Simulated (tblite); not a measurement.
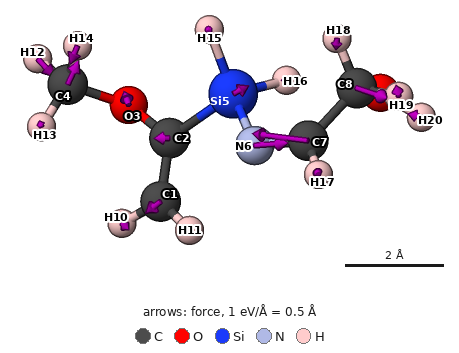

Starting geometry of C$_{5}$H$_{11}$NO$_{2}$Si with the computed forces as purple arrows. A ball-and-stick model, seen from a free direction.

Method: GFN2-xTB geometry optimisation, gas phase (tblite 0.8.0). 

Question: Is this structure relaxed? If not, where do the atoms go?

Answer: It isn't relaxed: the largest force vector, on a C atom, is 2.75 eV/Å. The final displacements have little in common with the starting forces (cosine between the two patterns 0.07). The energy falls by 97.8 kJ/mol in 248 geometry steps. An H atom moves most after the best rigid fit: 2.73 Å. By element the largest moves are H 2.73 Å, N 1.37 Å, Si 1.36 Å, O 1.21 Å, C 1.14 Å. Some distances before and after: C–Si 1.859 → 1.903 Å, C–N 1.284 → 1.247 Å, C–O 1.394 → 1.361 Å, C–H 1.127 → 1.095 Å. Among the angles between lasting bonds that change: N–Si–H 113.8° → 101.3°, O–C–Si 120.8° → 108.7°, Si–N–C 123.8° → 134.1°. Among other motions, groups turn about N–Si by about 85°, C–O by about 85°, C–C by about 45°. The run took 1.7 s on 1 thread of Arm Neoverse V2 (shared host).
